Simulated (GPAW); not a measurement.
## Work function of O/Ir(100) at several levels

Aim: the work function of both faces of O/Ir(100), and its spread over functionals and bases.

Program: GPAW 26.7.0. Level of theory: GPAW, PAW setups; slab in vacuum, relaxation, in the first sound run; inputs show where later runs differ. Results are calculated unless marked as measured.

### Step 1. The structure

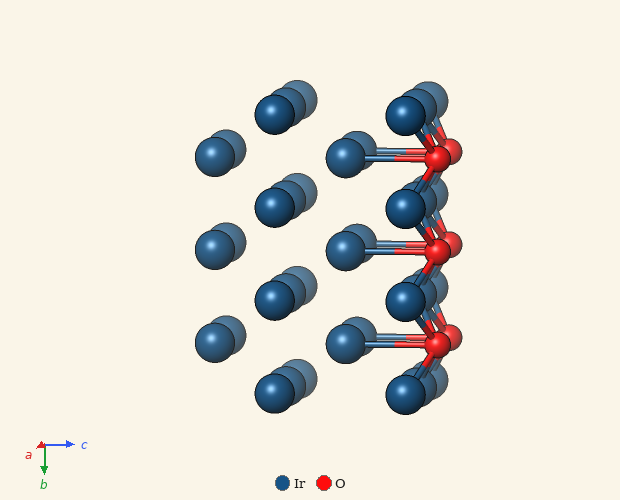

The cell as given, from the side, with the c axis across the page (iridium blue, oxygen red). 2×3×1 cells are drawn. Some periodic images of atoms are drawn too.

The cell holds 5 atoms: 4 Ir and 1 O. Cell: a = 2.715 Å, b = 2.715 Å, c = 24.534 Å, α = 90.0°, β = 90.0°, γ = 90.0°. Vacuum lies along c.

As a file:

```cif
data_structure
_symmetry_space_group_name_H-M 'P 1'
_symmetry_Int_Tables_number 1
_cell_length_a 2.7153
_cell_length_b 2.7153
_cell_length_c 24.5336
_cell_angle_alpha 90.000
_cell_angle_beta 90.000
_cell_angle_gamma 90.000
_cell_volume 180.88
loop_
_atom_site_label
_atom_site_type_symbol
_atom_site_fract_x
_atom_site_fract_y
_atom_site_fract_z
_atom_site_occupancy
Ir1 Ir 0.50000 0.50000 0.36684 1
Ir2 Ir 0.00000 0.00000 0.44510 1
Ir3 Ir 0.50000 0.50000 0.52336 1
Ir4 Ir 0.00000 0.00000 0.60162 1
O5 O 0.50000 0.50000 0.63316 1
```

### Step 2. Relaxing the atoms

The atoms are relaxed first, since the surface dipole, and with it the work function, follows the positions of the outer layers. The lowest 2 atoms are held at bulk positions and keep their forces.

File run.py:

```python
import json
import numpy as np
from ase import Atoms
from ase.constraints import FixAtoms
from ase.optimize import BFGS
from gpaw import GPAW, PW

slab = Atoms(
    ['Ir', 'Ir', 'Ir', 'Ir', 'O'],
    positions=[
        [1.35765, 1.35765, 9.00000],
        [0.00000, 0.00000, 10.92000],
        [1.35765, 1.35765, 12.84000],
        [0.00000, 0.00000, 14.76000],
        [1.35765, 1.35765, 15.53363]],
    cell=[[2.71529, 0.0, 0.0], [0.0, 2.71529, 0.0], [0.0, 0.0, 24.53363]],
    pbc=[True, True, False])

slab.calc = GPAW(mode=PW(500), xc='PBE', kpts={'size': (12, 12, 1), 'gamma': True},
                 occupations={'name': 'fermi-dirac', 'width': 0.1}, nbands='160%',
                 convergence={'density': 1e-05}, maxiter=200,
                 poissonsolver={'dipolelayer': 'xy'},
                 symmetry={'tolerance': 1e-3, 'extra_ids': [1, 1, 0, 0, 0]}, txt='slab.txt')
result = {}
slab.set_constraint(FixAtoms([0, 1]))
path = []
opt = BFGS(slab, maxstep=0.2)
opt.attach(lambda: path.append((slab.get_potential_energy(), slab.positions.tolist(), slab.get_forces().tolist())))
result['relaxed'] = bool(opt.run(fmax=0.03, steps=40))
result['path'] = path
energy = slab.get_potential_energy()
fermi = slab.calc.get_fermi_level()
v = slab.calc.get_electrostatic_potential().mean((0, 1)) - fermi
n = slab.calc.get_pseudo_density().mean((0, 1))
L = slab.cell[2, 2]
z = np.arange(len(v)) * L / len(v)
low, high = slab.positions[:, 2].min(), slab.positions[:, 2].max()
below, above = np.interp([low - 6.8, high + 6.8], z, v)
slopes = [np.interp(x, z, np.gradient(v, z)) for x in (low - 6.8, high + 6.8)]
eps = np.array([[slab.calc.get_eigenvalues(k, s) for k in range(len(slab.calc.get_ibz_k_points()))]
                for s in range(slab.calc.get_number_of_spins())]) - fermi
top, bottom = eps[eps < 0].max(), eps[eps > 0].min()
dipole = slab.get_dipole_moment()[2]
print(f'energy {energy:.4f} eV, Fermi level {fermi:.4f} eV, dipole {dipole:.5f} e A')
print(f'potential 6.8 A off the faces, from the Fermi level: lower {below:.4f} eV, upper {above:.4f} eV')
print(f'slope of the potential there: lower {slopes[0]:.5f}, upper {slopes[1]:.5f} eV/A')
print(f'nearest levels on the mesh: {top:.4f} and {bottom:.4f} eV')
print('magnetic moment', round(slab.get_magnetic_moment(), 3))
result.update(energy=energy, fermi=fermi, dipole=dipole, below=below, above=above, slopes=slopes, edges=[top, bottom],
              z=z.tolist(), v=v.tolist(), n=n.tolist(), positions=slab.positions.tolist(),
              forces=slab.get_forces(apply_constraint=False).tolist(), moments=slab.get_magnetic_moments().tolist())
json.dump(result, open('result.json', 'w'))
```

Launch:

```sh
OMP_NUM_THREADS=1 OPENBLAS_NUM_THREADS=1 python run.py
```

What it wrote:

```text
Step          Energy          fmax
BFGS:    0      -39.403457        4.031947
BFGS:    1      -39.721898        3.473665
BFGS:    2      -40.170492        1.340947
BFGS:    3      -40.196453        0.580076
BFGS:    4      -40.210119        0.590109
BFGS:    5      -40.277500        0.657559
BFGS:    6      -40.303384        0.444935
BFGS:    7      -40.307778        0.281762
BFGS:    8      -40.310497        0.110215
BFGS:    9      -40.310816        0.059501
BFGS:   10      -40.310997        0.003084
energy -40.2214 eV, Fermi level 0.8988 eV, dipole -0.05011 e A
potential 6.8 A off the faces, from the Fermi level: lower 5.5772 eV, upper 6.8037 eV
slope of the potential there: lower -0.00082, upper 0.00006 eV/A
nearest levels on the mesh: -0.0145 and 0.0110 eV
magnetic moment 0.0
```

It took 33 min on 1 thread of Arm Neoverse V1, shared host; peak memory 0.32 GiB.

This run has no spin polarisation, although Ir can carry a moment.

Relaxation path:

| step | energy less that of the first step (eV) | largest force (eV/Å) |
| --- | --- | --- |
| 1 | 0.0000 | 4.0319 |
| 2 | -0.3228 | 3.4737 |
| 3 | -0.7856 | 1.3409 |
| 4 | -0.8115 | 0.5801 |
| 5 | -0.8251 | 0.5901 |
| 6 | -0.8923 | 0.6576 |
| 7 | -0.9182 | 0.4449 |
| 8 | -0.9229 | 0.2818 |
| 9 | -0.9259 | 0.1102 |
| 10 | -0.9263 | 0.0595 |
| 11 | -0.9265 | 0.0031 |

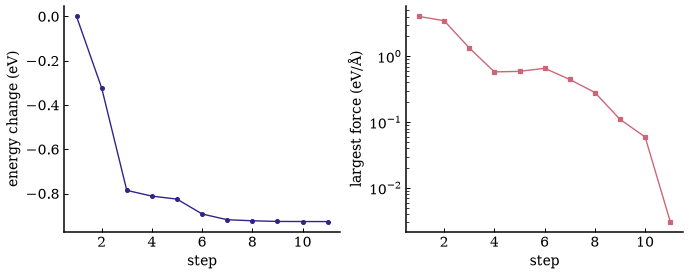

Energy and largest force along the relaxation.

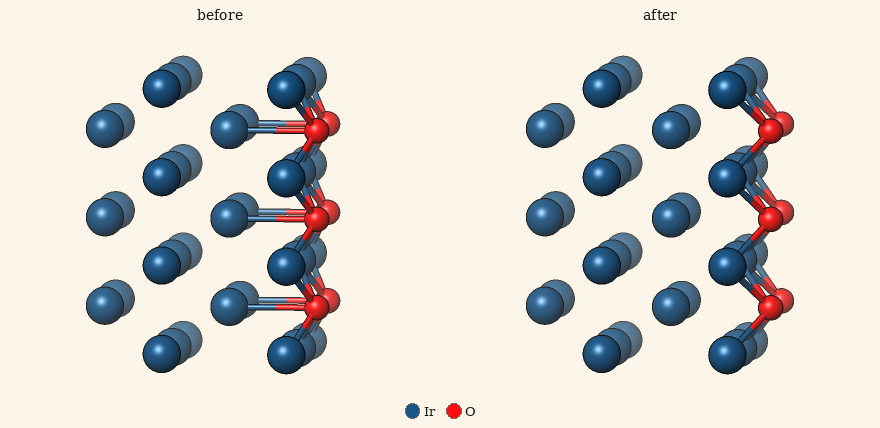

Before and after, at one scale.

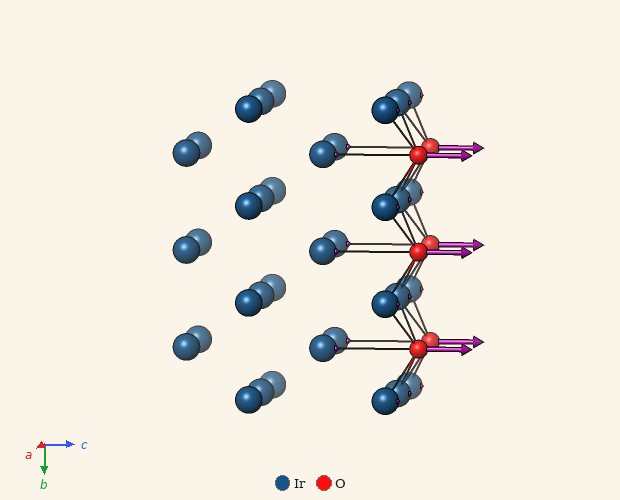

Displacements in the relaxation, exaggerated; the longest in the cell stands for 0.43 Å. 2×3×1 cells are drawn. Some periodic images of atoms are drawn too.

The atoms that moved most (Å):

| atom | dx | dy | dz | length |
| --- | --- | --- | --- | --- |
| O5 | 0.000 | 0.000 | 0.429 | 0.429 |
| Ir3 | 0.000 | 0.000 | 0.049 | 0.049 |
| Ir4 | 0.000 | 0.000 | 0.034 | 0.034 |

The relaxed structure:

```xyz
5
Lattice="2.7153 0.0000 0.0000 0.0000 2.7153 0.0000 0.0000 0.0000 24.5336" Properties=species:S:1:pos:R:3
Ir    1.3576    1.3576    9.0000
Ir    0.0000    0.0000   10.9200
Ir    1.3576    1.3576   12.8892
Ir    0.0000    0.0000   14.7940
O     1.3576    1.3576   15.9626
```

Numbers from this step:

* dipole along the normal: -0.05011 e·Å
* levels nearest the Fermi level on the mesh: -0.01450, 0.01101 eV from the Fermi level
* upper work function: 6.804 eV
* lower work function: 5.577 eV

The electrostatic potential energy of an electron (without an applied field's), less the Fermi level, planar mean oscillates, so the rows of the table below give means over windows of 1.92 Å about each position, cut where the curve ends. Its maxima inside the range that stand out by 2 % of the span (Å: eV): 10.0: -4.31, 11.9: -4.08, 13.8: -5.06, 15.6: -9.12. Its minima: 9.0: -26.0, 10.9: -26.6, 12.9: -26.6, 14.8: -27.3, 15.9: -11.9.

The electrostatic potential energy of an electron (without an applied field's), less the Fermi level, planar mean by z; means over each step:

| z (Å) | electrostatic potential energy of an electron (without an applied field's), less the Fermi level, planar mean (eV) |
| --- | --- |
| 0.96 | 5.64 |
| 2.88 | 5.58 |
| 4.80 | 5.57 |
| 6.72 | 5.19 |
| 8.64 | -12.1 |
| 10.56 | -14.7 |
| 12.48 | -14.6 |
| 14.40 | -15.5 |
| 16.32 | -2.21 |
| 18.24 | 6.77 |
| 20.16 | 6.80 |
| 22.08 | 6.80 |
| 24.00 | 6.76 |

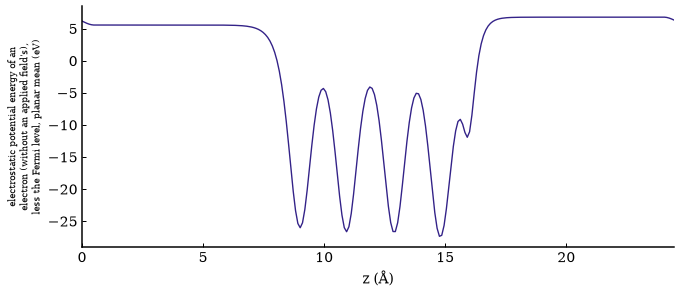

Electrostatic potential energy of an electron (without an applied field's), less the Fermi level, planar mean, plotted against z.

The pseudo valence density, planar mean oscillates, so the rows of the table below give means over windows of 1.92 Å about each position, cut where the curve ends. Its maxima inside the range that stand out by 2 % of the span (Å: e/Å³): 9.0: 1.99, 10.9: 2.00, 12.8: 1.98, 14.8: 1.98, 15.9: 1.02. Its minima: 10.0: 0.491, 11.9: 0.459, 13.8: 0.509, 15.5: 0.821.

Table of pseudo valence density, planar mean by z; means over each step:

| z (Å) | pseudo valence density, planar mean (e/Å³) |
| --- | --- |
| 4.80 | 8.6e-5 |
| 6.72 | 0.0162 |
| 8.64 | 0.939 |
| 10.56 | 1.06 |
| 12.48 | 1.04 |
| 14.40 | 1.08 |
| 16.32 | 0.526 |
| 18.24 | 0.00233 |
| 20.16 | 4.0e-6 |

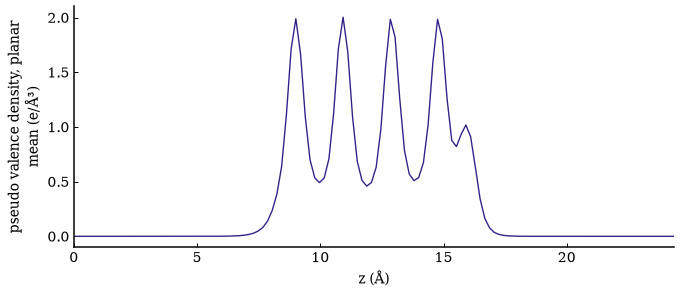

Pseudo valence density, planar mean, plotted against z.

The relaxation lowered the energy of the cell by 0.927 eV (energies extrapolated to zero smearing; the optimiser's log prints free energies). The largest force left on a free atom is 0.0031 eV/Å.

### Step 3. The slab's potential

With the geometry fixed, the planar mean of the potential gives the vacuum level on each side.

This step: GPAW, PAW setups; slab in vacuum (GPAW 26.7.0).

Edit run.py of step 2 so:

```diff
@@ -3,4 +3,2 @@
 from ase import Atoms
-from ase.constraints import FixAtoms
-from ase.optimize import BFGS
 from gpaw import GPAW, PW
@@ -12,5 +10,5 @@
         [0.00000, 0.00000, 10.92000],
-        [1.35765, 1.35765, 12.84000],
-        [0.00000, 0.00000, 14.76000],
-        [1.35765, 1.35765, 15.53363]],
+        [1.35765, 1.35765, 12.88919],
+        [0.00000, -0.00000, 14.79403],
+        [1.35765, 1.35765, 15.96263]],
     cell=[[2.71529, 0.0, 0.0], [0.0, 2.71529, 0.0], [0.0, 0.0, 24.53363]],
@@ -22,10 +20,4 @@
                  poissonsolver={'dipolelayer': 'xy'},
-                 symmetry={'tolerance': 1e-3, 'extra_ids': [1, 1, 0, 0, 0]}, txt='slab.txt')
+                 symmetry={'tolerance': 1e-3}, txt='slab.txt')
 result = {}
-slab.set_constraint(FixAtoms([0, 1]))
-path = []
-opt = BFGS(slab, maxstep=0.2)
-opt.attach(lambda: path.append((slab.get_potential_energy(), slab.positions.tolist(), slab.get_forces().tolist())))
-result['relaxed'] = bool(opt.run(fmax=0.03, steps=40))
-result['path'] = path
 energy = slab.get_potential_energy()
```

What it wrote:

```text
energy -40.2214 eV, Fermi level 0.8987 eV, dipole -0.05030 e A
potential 6.8 A off the faces, from the Fermi level: lower 5.5771 eV, upper 6.8039 eV
slope of the potential there: lower -0.00079, upper 0.00003 eV/A
nearest levels on the mesh: -0.0146 and 0.0109 eV
magnetic moment 0.0
```

Run time: 4 min. Hardware: 1 thread; peak memory 0.31 GiB.

This step gave:

```yaml
dipole_along_the_normal: -0.05030 e·Å
levels_nearest_the_fermi_level_on_the_mesh: -0.01464, 0.01092 eV from the Fermi level
```

The electrostatic potential energy of an electron (without an applied field's), less the Fermi level, planar mean oscillates, so the rows of the table below give means over windows of 1.92 Å about each position, cut where the curve ends. Its maxima inside the range that stand out by 2 % of the span (Å: eV): 10.0: -4.31, 11.9: -4.08, 13.8: -5.06, 15.6: -9.12. Its minima: 9.0: -26.0, 10.9: -26.6, 12.9: -26.6, 14.8: -27.3, 15.9: -11.9.

Electrostatic potential energy of an electron (without an applied field's), less the Fermi level, planar mean against z; means over each step:

(Unchanged from step 2.)

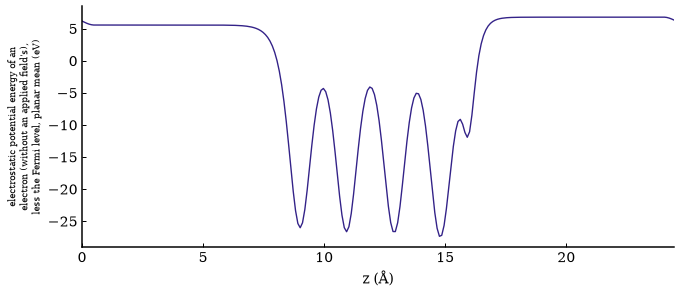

Electrostatic potential energy of an electron (without an applied field's), less the Fermi level, planar mean against z.

The pseudo valence density, planar mean oscillates, so the rows of the table below give means over windows of 1.92 Å about each position, cut where the curve ends. Its maxima inside the range that stand out by 2 % of the span (Å: e/Å³): 9.0: 1.99, 10.9: 2.00, 12.8: 1.98, 14.8: 1.98, 15.9: 1.02. Its minima: 10.0: 0.491, 11.9: 0.459, 13.8: 0.509, 15.5: 0.821.

Pseudo valence density, planar mean against z; means over each step:

| z (Å) | pseudo valence density, planar mean (e/Å³) |
| --- | --- |
| 4.80 | 8.6e-5 |
| 6.72 | 0.0162 |
| 8.64 | 0.939 |
| 10.56 | 1.06 |
| 12.48 | 1.04 |
| 14.40 | 1.08 |
| 16.32 | 0.526 |
| 18.24 | 0.00234 |
| 20.16 | 4.0e-6 |

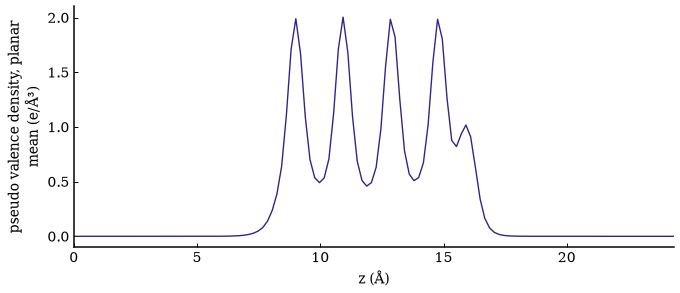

Pseudo valence density, planar mean against z.

Force by atom:

| atom | x (eV/Å) | y (eV/Å) | z (eV/Å) | size |
| --- | --- | --- | --- | --- |
| Ir1 | 0.000 | 0.000 | 0.868 | 0.868 |
| Ir2 | 0.000 | 0.000 | -0.909 | 0.909 |
| Ir3 | 0.000 | 0.000 | -0.003 | 0.003 |
| Ir4 | 0.000 | 0.000 | 0.004 | 0.004 |
| O5 | 0.000 | 0.000 | -0.006 | 0.006 |

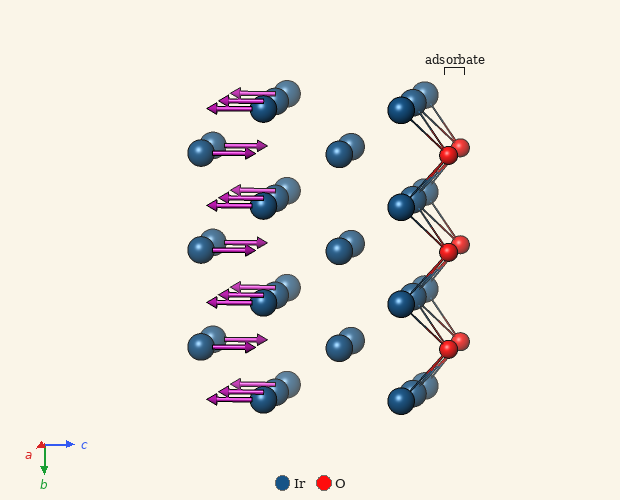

Force as arrows, the longest 0.909 eV/Å. 2×3×1 cells are drawn. Some periodic images of atoms are drawn too.

The potential is flat to 7.9e-4 eV/Å where it is read, so the vacuum is wide enough.

### Step 4. Self-consistent run: xc = "revPBE"

The same geometry under revPBE, to see how far the functional moves the levels against the vacuum.

Edit run.py of step 3 so:

```diff
@@ -16,3 +16,3 @@
 
-slab.calc = GPAW(mode=PW(500), xc='PBE', kpts={'size': (12, 12, 1), 'gamma': True},
+slab.calc = GPAW(mode=PW(500), xc='revPBE', kpts={'size': (12, 12, 1), 'gamma': True},
                  occupations={'name': 'fermi-dirac', 'width': 0.1}, nbands='160%',
```

What it wrote:

```text
energy -37.9800 eV, Fermi level 1.0053 eV, dipole -0.04983 e A
potential 6.8 A off the faces, from the Fermi level: lower 5.4468 eV, upper 6.6620 eV
slope of the potential there: lower -0.00078, upper 0.00003 eV/A
nearest levels on the mesh: -0.0160 and 0.0109 eV
magnetic moment 0.0
```

It took 3.8 min on 1 thread; peak memory 0.32 GiB.

This step gave:

```yaml
dipole_along_the_normal: -0.04983 e·Å
levels_nearest_the_fermi_level_on_the_mesh: -0.01601, 0.01086 eV from the Fermi level
upper_work_function: 6.662 eV
lower_work_function: 5.447 eV
```

The electrostatic potential energy of an electron (without an applied field's), less the Fermi level, planar mean oscillates, so the rows of the table below give means over windows of 1.92 Å about each position, cut where the curve ends. Its maxima inside the range that stand out by 2 % of the span (Å: eV): 10.0: -4.37, 11.9: -4.14, 13.8: -5.12, 15.6: -9.19. Its minima: 9.0: -26.1, 10.9: -26.7, 12.9: -26.6, 14.8: -27.4, 15.9: -12.0.

The electrostatic potential energy of an electron (without an applied field's), less the Fermi level, planar mean by z; means over each step:

| z (Å) | electrostatic potential energy of an electron (without an applied field's), less the Fermi level, planar mean (eV) |
| --- | --- |
| 0.96 | 5.51 |
| 2.88 | 5.45 |
| 4.80 | 5.44 |
| 6.72 | 5.07 |
| 8.64 | -12.2 |
| 10.56 | -14.7 |
| 12.48 | -14.7 |
| 14.40 | -15.5 |
| 16.32 | -2.31 |
| 18.24 | 6.63 |
| 20.16 | 6.66 |
| 22.08 | 6.66 |
| 24.00 | 6.62 |

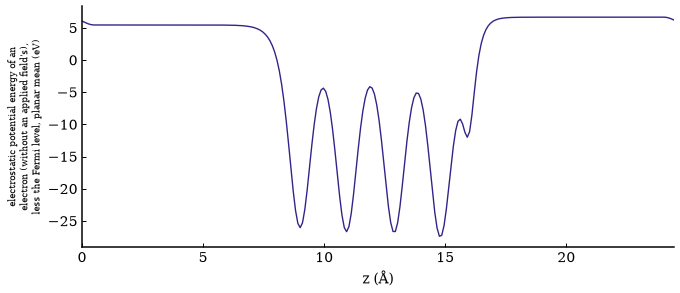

Electrostatic potential energy of an electron (without an applied field's), less the Fermi level, planar mean, plotted against z.

The pseudo valence density, planar mean oscillates, so the rows of the table below give means over windows of 1.92 Å about each position, cut where the curve ends. Its maxima inside the range that stand out by 2 % of the span (Å: e/Å³): 9.0: 1.99, 10.9: 2.00, 12.8: 1.99, 14.8: 1.99, 15.9: 1.02. Its minima: 10.0: 0.490, 11.9: 0.458, 13.8: 0.509, 15.5: 0.821.

Pseudo valence density, planar mean against z; means over each step:

| z (Å) | pseudo valence density, planar mean (e/Å³) |
| --- | --- |
| 4.80 | 8.7e-5 |
| 6.72 | 0.0161 |
| 8.64 | 0.939 |
| 10.56 | 1.06 |
| 12.48 | 1.04 |
| 14.40 | 1.08 |
| 16.32 | 0.526 |
| 18.24 | 0.00230 |
| 20.16 | 4.2e-6 |

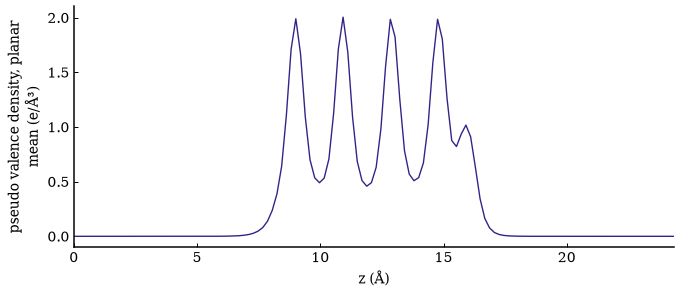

Pseudo valence density, planar mean against z.

Force by atom:

| atom | x (eV/Å) | y (eV/Å) | z (eV/Å) | size |
| --- | --- | --- | --- | --- |
| Ir1 | 0.000 | 0.000 | 0.700 | 0.700 |
| Ir2 | 0.000 | 0.000 | -0.894 | 0.894 |
| Ir3 | 0.000 | 0.000 | -0.020 | 0.020 |
| Ir4 | 0.000 | 0.000 | -0.009 | 0.009 |
| O5 | 0.000 | 0.000 | 0.170 | 0.170 |

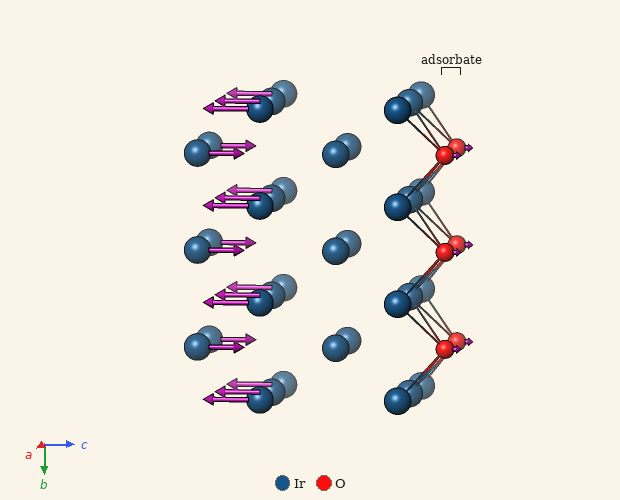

Force as arrows, the longest 0.894 eV/Å. 2×3×1 cells are drawn. Some periodic images of atoms are drawn too.

The upper face's work function is 6.662 eV, against 6.804 eV in the first plane-wave PBE run at this geometry.

### Step 5. Self-consistent run: xc = "LDA"

The same geometry under LDA, to see how far the functional moves the levels against the vacuum.

Edit run.py of step 4 so:

```diff
@@ -16,3 +16,3 @@
 
-slab.calc = GPAW(mode=PW(500), xc='revPBE', kpts={'size': (12, 12, 1), 'gamma': True},
+slab.calc = GPAW(mode=PW(500), xc='LDA', kpts={'size': (12, 12, 1), 'gamma': True},
                  occupations={'name': 'fermi-dirac', 'width': 0.1}, nbands='160%',
```

What it wrote:

```text
energy -46.4558 eV, Fermi level 0.5464 eV, dipole -0.05157 e A
potential 6.8 A off the faces, from the Fermi level: lower 5.9203 eV, upper 7.1783 eV
slope of the potential there: lower -0.00079, upper 0.00003 eV/A
nearest levels on the mesh: -0.0091 and 0.0046 eV
magnetic moment 0.0
```

It took 3.3 min on 1 thread; peak memory 0.32 GiB.

Numbers from this step:

```
dipole along the normal                    : -0.05157 e·Å
levels nearest the Fermi level on the mesh : -0.009057, 0.004593 eV from the Fermi level
upper work function                        : 7.178 eV
lower work function                        : 5.920 eV
```

The upper face's work function is 7.178 eV, against 6.804 eV in the first plane-wave PBE run at this geometry.

(Part 1 of 2 ends here.)

[Logs are printed without paths, hosts, clocks, repeated set-up lines and the standing remarks that a program may print on its own settings, such as how far it seeks lower states.]

[Hosts, paths, dates, database ids (printed as entryN), source tags and the programs' standing remarks are cut or masked in the printed files.]
